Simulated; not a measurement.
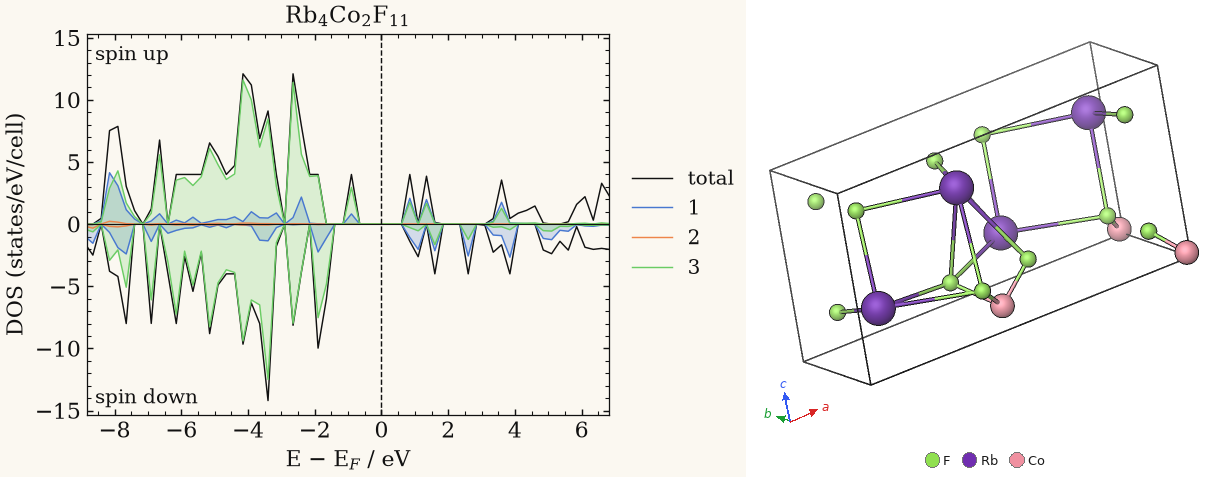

Density of states, beside the structure. Energies are counted from the Fermi level. The partial curves are projected on Löwdin-orthogonalised atomic shells. Spin-down states are drawn negative.

Structure: Rb$_{4}$Co$_{2}$F$_{11}$ (defect cell), 17 atoms in the cell.

Method: DFT with r2SCAN, PAW plane waves, Ueff = 6.65 eV on Co d, spin-polarised, 2×4×4 k mesh.

### The numbered curves are projections. Which is which? The candidates: Co 3d, F 2p, Rb 4p.

1 is Co 3d; 2 is Rb 4p; 3 is F 2p.

### Metal or insulator, going by the density of states?

There is a gap; over the k points computed it is 1.64 eV.

Gaps of Fe, Co and Ni magnets come out somewhat low on these PAW datasets.

The run behind this (17 atoms in its input) needed 2.6 min of wall time on 4 threads (processor not recorded). The program was a development build.
